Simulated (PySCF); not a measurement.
## Atomic calculation for Hf

System: Hf, configuration 1s2 2s2 2p6 3s2 3p6 3d10 4s2 4p6 4d10 4f14 5s2 5p6 5d2 6s1 7s1, multiplicity 5.
Method: unrestricted wB97X-V, aug-cc-pwCVTZ-PP with ECP60, scalar-relativistic core potential (PySCF).

**Input**
```python
from pyscf import gto, scf, dft, mp, cc
mol = gto.M(atom="Hf 0 0 0", charge=0, spin=4, symmetry="D2h",
            basis="aug-cc-pwCVTZ-PP",
            ecp="aug-cc-pwCVTZ-PP")
mf = dft.UKS(mol, xc="WB97X_V")
mf.irrep_nelec = {'Ag': (4, 1), 'B1g': (1, 0), 'B1u': (1, 1), 'B2u': (1, 1), 'B3u': (1, 1)}
mf.kernel()
```

The script is an equivalent of what the driver set up; the driver started from orbitals of its own, so the log can be shorter than this script's would be, and it computed the properties (radii, ⟨L²⟩, response) afterwards. It held the occupations shell by shell, which the script's counts by irreducible representation don't always enforce.

**Log (extracts)**
```
damping factor = 0
level_shift factor = 0
DIIS = <class 'pyscf.scf.diis.CDIIS'>
diis_start_cycle = 1
diis_space = 10
diis_damp = 0
SCF conv_tol = 1e-09
SCF conv_tol_grad = None
number electrons alpha = 8  beta = 4
XC functionals = WB97X_V
    N. Mardirossian and M. Head-Gordon.,  Phys. Chem. Chem. Phys. 16, 9904-9924 (2014)
NLC functional = WB97X_V
cycle= 1 E= -48.2340090344117  delta_E= -0.00352  |g|= 0.0172  |ddm|= 0.209
cycle= 2 E= -48.2341744680207  delta_E= -0.000165  |g|= 0.0044  |ddm|= 0.102
cycle= 3 E= -48.2341889673716  delta_E= -1.45e-05  |g|= 0.00103  |ddm|= 0.0607
cycle= 4 E= -48.2341920752455  delta_E= -3.11e-06  |g|= 0.000267  |ddm|= 0.0492
cycle= 5 E= -48.2341926078788  delta_E= -5.33e-07  |g|= 5.17e-05  |ddm|= 0.0328
cycle= 6 E= -48.2341926351474  delta_E= -2.73e-08  |g|= 8.16e-06  |ddm|= 0.00891
cycle= 7 E= -48.2341926356676  delta_E= -5.2e-10  |g|= 8.61e-07  |ddm|= 0.0013
converged SCF energy = -48.2341926356676  <S^2> = 6.0015659  2S+1 = 5.0006263
```

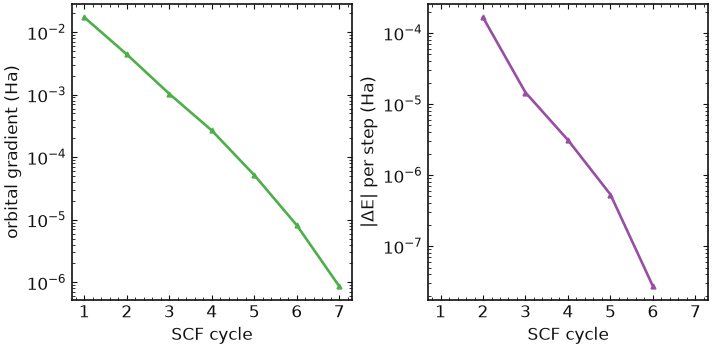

Convergence: orbital gradient and change of the energy from step to step (the smallest changes aren't drawn) against the SCF cycle. The residual falls at every step. It goes from 0.017 to 8.6×10⁻⁷ in 7 steps.

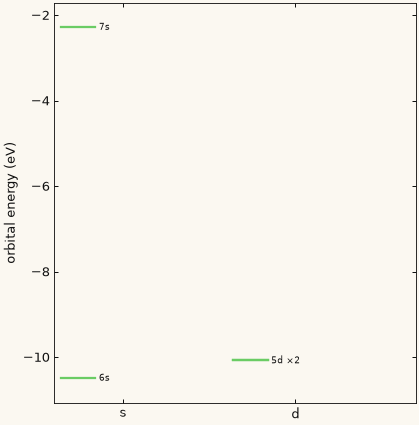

Orbital energies of the mean field, from the top down to −10.5 eV, by angular momentum, α spin at the left of each column and β at the right; ×n counts the orbitals under one label. Empty levels that the record names by l alone aren't drawn. The highest filled orbital is 7s α at −2.29 eV, the lowest empty one s β at −2.60 eV.

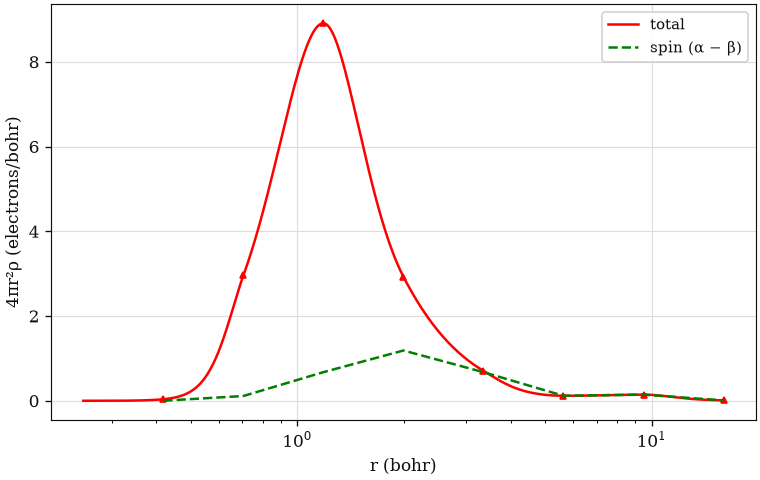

Spherically averaged radial density 4πr²ρ of the mean field (valence electrons alone, under a core potential) and its spin part; markers are the stored points, which are sparse, and the line is a monotone interpolation between them. The largest stored value is 8.91 electrons/bohr at r = 1.2 bohr. Root-mean-square radii of the shells: 5s 1.22, 5p 1.45, 5d 2.46, 6s 3.42, 7s 9.56 bohr.

**Key numbers**

```
                                                quantity                      value
                                                 outcome                  converged
total energy (valence electrons, under a core potential)         −48.234193 hartree
                                                    ⟨S²⟩                      6.002
                                                    ⟨L²⟩                      12.02
                                          SCF iterations                          7
                                                hardware  1 CPU thread, shared host
                                                CPU time  3.1 min (integrals apart)
```

**Remarks**

This is not the ground configuration of the species. To bear in mind: unstable response matrix: no polarizability.
